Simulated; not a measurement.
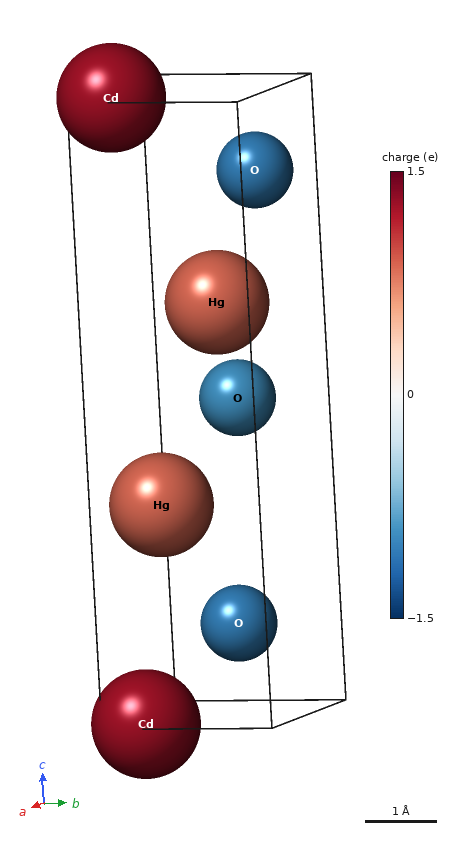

Drawn in the spheres-only manner and seen slightly off an axis. Thin lines show the simulation cell, with boundary atoms drawn in all their periodic places. The atoms of this CdHg2O3 cell are coloured by their Bader charge.

Run with DFT PBE, scalar-relativistic, plane waves, PAW and these settings: cutoff 420 eV, k-points on a 12×12×4 grid, Gaussian smearing of 0.02 eV, no spin polarisation.

Question: Who donates electrons here and who accepts them?

Answer: Most positive: Cd; most negative: O. Charges: about Cd +1.2 e; Hg +0.8 e; O -1.0 to -0.9 e.

The initial geometry was a structure type filled with these elements by a generator (whether the compound takes this form wasn't checked). Earlier steps of the study may have refined or changed the cell and positions. It was the input of a calculation with the program.

Cost: the PBE single point behind this (6 atoms in its input) needed 7 min of wall time on one thread of Intel Xeon Platinum 8259CL (Skylake/Cascade Lake), with a peak memory of 1.7 GiB. The host was shared, so the time is rough. The program was a development build.
